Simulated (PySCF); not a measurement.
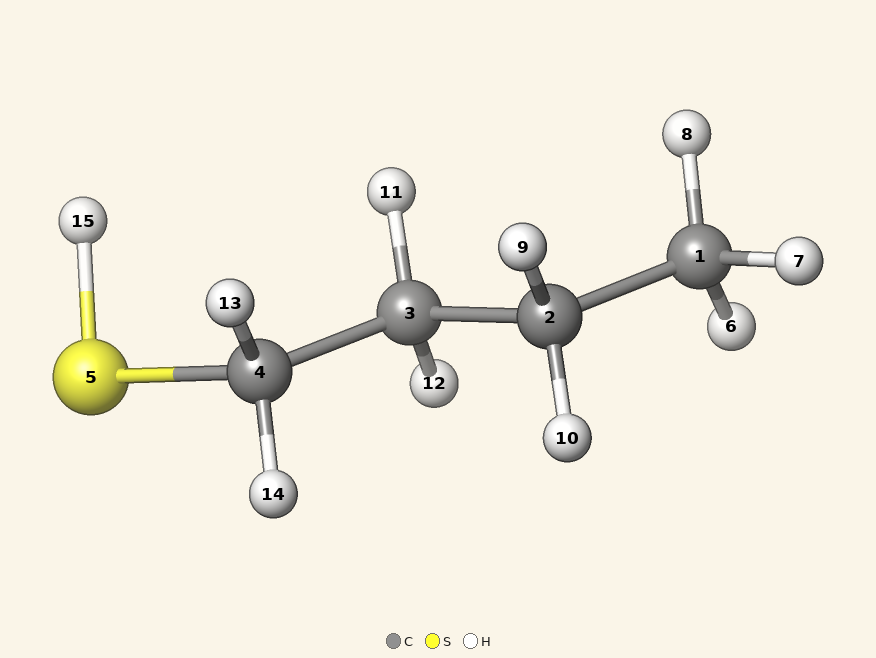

The geometry was computed by an optimisation with PBE0-D3(BJ)/def2-SVP. No frequency run is at hand to confirm it as a minimum.

Give these bond angles: C1–C2–C3, C1–C2–H10, C2–C1–H7, C2–C1–H8, C2–C3–H12, C3–C2–H9, C3–C4–H13, C3–C4–H14, C4–C3–H11, C4–S5–H15, S5–C4–H13, S5–C4–H14.

```json
{"angle": "C1–C2–C3", "degrees": "113.1"}
{"angle": "C1–C2–H10", "degrees": "109.6"}
{"angle": "C2–C1–H7", "degrees": "111.6"}
{"angle": "C2–C1–H8", "degrees": "111.3"}
{"angle": "C2–C3–H12", "degrees": "110.1"}
{"angle": "C3–C2–H9", "degrees": "109.3"}
{"angle": "C3–C4–H13", "degrees": "111.2"}
{"angle": "C3–C4–H14", "degrees": "110.5"}
{"angle": "C4–C3–H11", "degrees": "109.2"}
{"angle": "C4–S5–H15", "degrees": "96.5"}
{"angle": "S5–C4–H13", "degrees": "109.4"}
{"angle": "S5–C4–H14", "degrees": "104.1"}
```

The PBE0-D3(BJ)/def2-SVP geometry optimisation behind this (15 atoms in its input) needed 16 s of wall time on one thread (processor not recorded).
